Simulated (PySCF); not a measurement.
# One shape, several levels: C2H− (SMILES [C-]#C)

Aim: a comparison of 6 runs (B3LYP/STO-3G, MP2/STO-3G, CCSDT(Q)/STO-3G, CCSDT/STO-3G, CCSDTQ/STO-3G, FCI/STO-3G) of C2H−. The job is set up through a Python script.

Program for the calculation: PySCF 2.14.0.

12 further runs of the same task are left out: 1 that didn't finish, 11 set aside as unsound or not needed.

## (1) The structure to begin with

C2H− has 3 atoms, charge -1, and is taken as a singlet. SMILES: `[C-]#C`. The C2–H3 distance was set to 2.998 Å, away from the relaxed value. At this shape a bond of the SMILES string is far longer than usual.

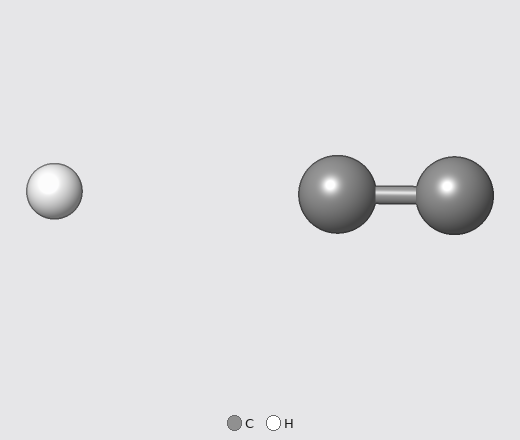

The structure, seen from a chosen angle (carbon grey, hydrogen white).

## (2) The energy at B3LYP/STO-3G (run 1)

The input, run.py:

```python
from pyscf import gto, dft

mol = gto.M(
    atom=[
    ('C', (1.655861, 2.357252, 1.172426)),
    ('C', (0.996361, 1.418452, 0.705926)),
    ('H', (-0.599900, -0.854000, -0.424700)),
],
    basis='sto-3g',
    max_memory=1860,
    spin=0,
    charge=-1,
    verbose=4,
)

myscf = dft.RKS(mol)
myscf.xc = 'b3lyp'
myscf.grids.level = 5
myscf.conv_tol = 1e-10
myscf.kernel()
if not myscf.converged:
    myscf = myscf.newton().run(myscf.mo_coeff, myscf.mo_occ)

e_final = myscf.e_tot
print(f'total energy: {e_final:.8f} hartree')
```

The run is started by

```
$ OMP_NUM_THREADS=1 python run.py
```

The program printed:

```text
PySCF version 2.14.0

[INPUT] num. atoms = 3
[INPUT] num. electrons = 14
[INPUT] charge = -1
[INPUT] spin (= nelec alpha-beta = 2S) = 0
[INPUT] symmetry False subgroup None
[INPUT] Mole.unit = angstrom
[INPUT] Symbol           X                Y                Z      unit          X                Y                Z       unit  Magmom
[INPUT]  1 C      1.655861000000   2.357252000000   1.172426000000 AA    3.129123790348   4.454560686583   2.215564041319 Bohr   0.0
[INPUT]  2 C      0.996361000000   1.418452000000   0.705926000000 AA    1.882849411198   2.680485800842   1.334006804210 Bohr   0.0
[INPUT]  3 H     -0.599900000000  -0.854000000000  -0.424700000000 AA   -1.133646702127  -1.613826110379  -0.802566685103 Bohr   0.0

[... 76 lines left out ...]
converged SCF energy = -75.337195493432
total energy: -75.33719549 hartree
```

Run time: 3.9 s. Hardware: 1 thread of AMD EPYC 7R43 (Zen 3), shared host; peak memory 0.15 GiB.

## (3) The energy at MP2/STO-3G (run 2)

The input, job.py:

```python
from pyscf import gto, mp

system = gto.M(
    atom='C 1.655861 2.357252 1.172426; C 0.996361 1.418452 0.705926; H -0.599900 -0.854000 -0.424700',
    verbose=4,
    max_memory=1860,
    basis='sto-3g',
    spin=0,
    charge=-1,
)

hf = system.RHF()
hf.conv_tol = 1e-10
hf.kernel()
if not hf.converged:
    hf = hf.newton().run(hf.mo_coeff, hf.mo_occ)

pt = mp.MP2(hf, frozen=2).run()
e_final = pt.e_tot
print('Final energy', e_final)
```

The run is started by

```
$ OMP_NUM_THREADS=1 python job.py
```

The program printed:

```text
PySCF version 2.14.0

[INPUT] num. atoms = 3
[INPUT] num. electrons = 14
[INPUT] charge = -1
[INPUT] spin (= nelec alpha-beta = 2S) = 0
[INPUT] symmetry False subgroup None
[INPUT] Mole.unit = angstrom
[INPUT] Symbol           X                Y                Z      unit          X                Y                Z       unit  Magmom
[INPUT]  1 C      1.655861000000   2.357252000000   1.172426000000 AA    3.129123790348   4.454560686583   2.215564041319 Bohr   0.0
[INPUT]  2 C      0.996361000000   1.418452000000   0.705926000000 AA    1.882849411198   2.680485800842   1.334006804210 Bohr   0.0
[INPUT]  3 H     -0.599900000000  -0.854000000000  -0.424700000000 AA   -1.133646702127  -1.613826110379  -0.802566685103 Bohr   0.0

[... 48 lines left out ...]
converged SCF energy = -74.6963500387821
[... 1 line left out ...]
******** <class 'pyscf.mp.mp2.RMP2'> ********
nocc = 5, nmo = 9
frozen orbitals 2
E(RMP2) = -74.9942933986398  E_corr = -0.297943359857748
E(SCS-RMP2) = -75.0072471150052  E_corr = -0.310897076223129
E_corr(same-spin) = -0.0538095641609643
E_corr(oppo-spin) = -0.244133795696784
Final energy -74.99429339863983
```

Run time: 1.1 s. Hardware: 1 thread of AMD EPYC 7R43 (Zen 3), shared host; peak memory 0.11 GiB.

Runs 3 to 5 aren't shown in full; the table further down has their settings and results.

## (4) The energy at FCI/STO-3G (run 6)

The input, job.py:

```python
from pyscf import gto, mcscf
from pyscf import fci

molecule = gto.M(
    atom='C 1.655861 2.357252 1.172426; C 0.996361 1.418452 0.705926; H -0.599900 -0.854000 -0.424700',
    charge=-1,
    verbose=4,
    basis='sto-3g',
    spin=0,
    max_memory=1860,
)

mf = molecule.RHF()
mf.conv_tol = 1e-10
mf.kernel()
if not mf.converged:
    mf = mf.newton().run(mf.mo_coeff, mf.mo_occ)

cas = mcscf.CASCI(mf, mf.mo_coeff.shape[-1] - 2, (molecule.nelec[0] - 2, molecule.nelec[1] - 2))  # full CI above the frozen core
cas.fcisolver = fci.direct_spin0.FCI(molecule)  # even spin states alone
cas.kernel()
print('<S^2> = %.4f' % cas.fcisolver.spin_square(cas.ci, cas.ncas, cas.nelecas)[0])
etot = cas.e_tot
print('Final energy', etot)
```

The run is started by

```
$ OMP_NUM_THREADS=1 python job.py
```

The program printed:

```text
PySCF version 2.14.0

[INPUT] num. atoms = 3
[INPUT] num. electrons = 14
[INPUT] charge = -1
[INPUT] spin (= nelec alpha-beta = 2S) = 0
[INPUT] symmetry False subgroup None
[INPUT] Mole.unit = angstrom
[INPUT] Symbol           X                Y                Z      unit          X                Y                Z       unit  Magmom
[INPUT]  1 C      1.655861000000   2.357252000000   1.172426000000 AA    3.129123790348   4.454560686583   2.215564041319 Bohr   0.0
[INPUT]  2 C      0.996361000000   1.418452000000   0.705926000000 AA    1.882849411198   2.680485800842   1.334006804210 Bohr   0.0
[INPUT]  3 H     -0.599900000000  -0.854000000000  -0.424700000000 AA   -1.133646702127  -1.613826110379  -0.802566685103 Bohr   0.0

[... 48 lines left out ...]
converged SCF energy = -74.6963500387821
[... 1 line left out ...]
******** <class 'pyscf.mcscf.casci.CASCI'> ********
CAS (5e+5e, 9o), ncore = 2, nvir = 0
natorb = False
canonicalization = True
sorting_mo_energy = False
******** <class 'pyscf.fci.direct_spin0.FCISolver'> ********
max. cycles = 100
conv_tol = 1e-10
davidson only = False
linear dependence = 1e-14
level shift = 0.001
max iter space = 12
nroots = 1
pspace_size = 400
spin = None
Density matrix diagonal elements [1.98896087 1.91639661 1.91094077 1.91094073 1.19608727 0.86505686
 0.09710562 0.09710563 0.01740564]
CASCI converged
CASCI E = -75.0351930882140  E(CI) = -19.1029582450072  S^2 = 0.0000000
<S^2> = 0.0000
Final energy -75.035193088214
```

It took 1.5 s on 1 thread of AMD EPYC 7R43 (Zen 3), shared host; peak memory 0.12 GiB.

## (5) The series

```tsv
run	level	integration grid	frozen core orbitals	energy (Eh)	HOMO energy (eV)	LUMO energy (eV)	HOMO–LUMO gap (eV)	wall time
1	B3LYP/STO-3G	5	–	-75.337195	4.01	5.66	1.64	3.9 s
2	MP2/STO-3G	–	2	-74.994293	2.73	8.35	5.62	1.1 s
3	CCSDT(Q)/STO-3G	–	2	-75.037062	2.73	8.35	5.62	2.1 s
4	CCSDT/STO-3G	–	2	-75.031171	2.73	8.35	5.62	1.5 s
5	CCSDTQ/STO-3G	–	2	-75.034128	2.73	8.35	5.62	7.8 s
6	FCI/STO-3G	–	2	-75.035193	2.73	8.35	5.62	1.5 s
```

## (6) What came out

```
                                                    quantity         value
                                         run 6: total energy  -75.03519 Eh
                  run 6: HOMO energy (Hartree–Fock orbitals)       2.73 eV
                  run 6: LUMO energy (Hartree–Fock orbitals)       8.35 eV
run 6: HOMO–LUMO gap (to an unbound level, set by the basis)       5.62 eV
          run 6: correlation energy (2 core orbitals frozen)    -338.8 mEh
```

In words: Against full CI in this basis: MP2 +40.9 mEh; CCSDT(Q) -1.9 mEh; CCSDT +4.0 mEh; CCSDTQ +1.1 mEh. In runs 1, 2, 3, 4, 5, 6 the HOMO lies above zero, so the outermost electron may be held by the basis alone. In runs 1, 2, 3, 4, 5, 6 the basis is minimal, so the values are rough. All runs together took 18 s, the longest 7.8 s.
